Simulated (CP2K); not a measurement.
Chloroketene has these distinct C atoms: C2 (bonded to C and O) and C3 (bonded to C, Cl and H).

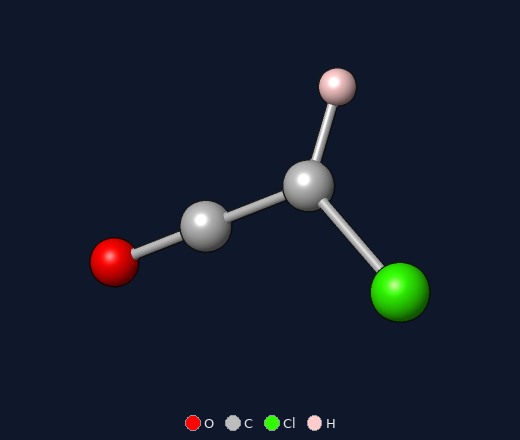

The molecule (oxygen red, carbon light grey, chlorine green, hydrogen pink).

```xyz
5

O     1.9988   -0.1763   -0.2665
C     0.8469   -0.0095   -0.0922
C    -0.4481    0.1777    0.1014
Cl   -1.5613   -1.1264   -0.1798
H    -0.8363    1.1346    0.4371
```

Their partial C K spectra (CP2K XAS_TDP, all-electron GAPW, PBEh(45%), aug-pc-2, TDA, GW2X-corrected core level, no relativity) are given in random order, each times the number of alike atoms.

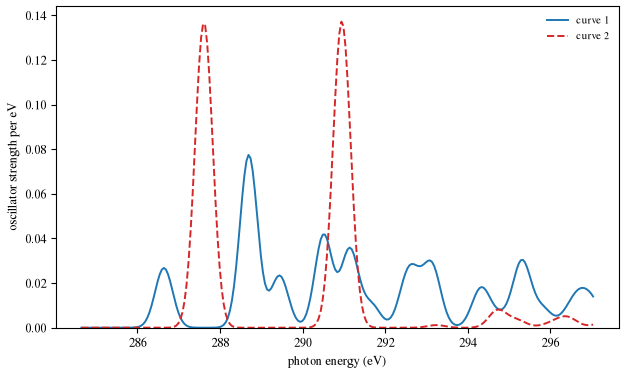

Gaussian full width 0.5 eV, oscillator strength per eV, alike atoms added, rows of zeros left out.

**Question.** Which curve belongs to which atom?

Curve 1: C3 (bonded to C, Cl and H), leading line at 288.70 eV (f = 0.041 an atom), ionisation energy 292.49 eV, term value 3.79 eV. Curve 2: C2 (bonded to C and O), leading line at 287.61 eV (f = 0.073 an atom), ionisation energy 295.91 eV, term value 8.30 eV. The leading line of an atom is its first one with 35 % of the strongest within 2.5 eV of its lowest line over the strength cut. A line lies at the core ionisation energy, which rises as an atom loses charge to its neighbours or to a π system, less the term value, which is large for a low π* or σ* orbital with weight on that atom.

Cost of the run (CP2K, core-level spectrum, PBEh(45%), all-electron, C2HClO, 5 atoms, basis aug-pc-2): 49 s of wall time on 2 threads of Arm Neoverse V1, shared host.

[Banner, clock and machine lines of the logs are left out without a mark of their own.]

[Logs are printed without paths, hosts, clocks, repeated set-up lines and the standing remarks that a program may print on its own settings, such as how far it seeks lower states.]

[Hosts, paths, dates, database ids (printed as entryN), source tags and the programs' standing remarks are cut or masked in the printed files.]
